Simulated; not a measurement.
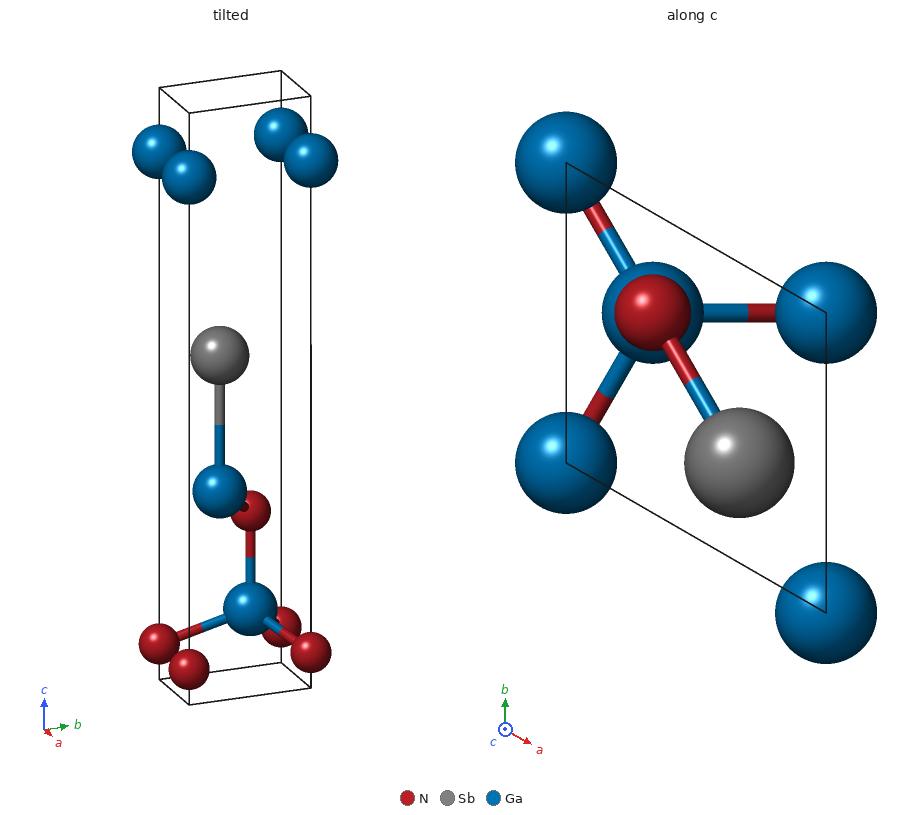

The crystal in a ball-and-stick representation, seen slightly off an axis and along the c axis. The parallelepiped is the conventional unit cell.

Ga₃SbN₂, space group P3m1 (No. 156), a = 3.160 Å, b = 3.160 Å, c = 11.794 Å, α = 90.00°, β = 90.00°, γ = 120.00°. Its origin is a structure type filled with these elements by a generator (whether the compound takes this form wasn't checked). Earlier steps of the study, as a rule a relaxation of our own, may have changed the cell and positions, so they can lie some per cent off the listed ones. An electronic-structure calculation with the program was run on it.

This one geometry was computed with an electronic-structure code (DFT, plane waves, PAW) at three levels of theory: PBE, r2SCAN and PBE with spin-orbit coupling. It was relaxed beforehand with r2SCAN.

Q: Which level gives the highest pressure at this volume, and what does that say about its equilibrium volume?

A: Highest: PBE (3.5 GPa) and PBE with spin-orbit coupling (3.5 GPa), which points to the largest equilibrium volume. Lowest, with the smallest volume: r2SCAN (0.0 GPa). Levels within 0.5 GPa of each other can't be told apart.

Q: How does the band gap change with the level of theory?

A: All levels give a metal, though semilocal functionals underestimate gaps and can close a small one.

Q: Collect the results in a table.

A:
| level | cutoff (eV) | k-mesh of the run's cell | gap (eV) | pressure (GPa) |
| --- | --- | --- | --- | --- |
| PBE | 420 | 12×12×2 | metal | 3.5 |
| r2SCAN | 500 | 12×12×2 | metal | 0.0 |
| PBE with spin-orbit coupling | 420 | 12×12×2 | metal | 3.5 |

Gaps are taken on the k-mesh, the band path or extra points of each run.

Time and hardware: 3 timed runs behind this (inputs of 6 atoms) took 9.8 to 43 s of wall time each, on 4 threads of Arm Neoverse V1. Among them: PBE band structure, 9.8 s; r2SCAN single point, 12 s. Launch command: `dft run input.yaml --threads 4 --pin off --max-ram 6451MiB --backend cpu --events-out ev --progress --plain --runs-dir out`. The times give a sense of scale, and aren't a controlled comparison. The hosts were shared with other jobs. The program was a development build.
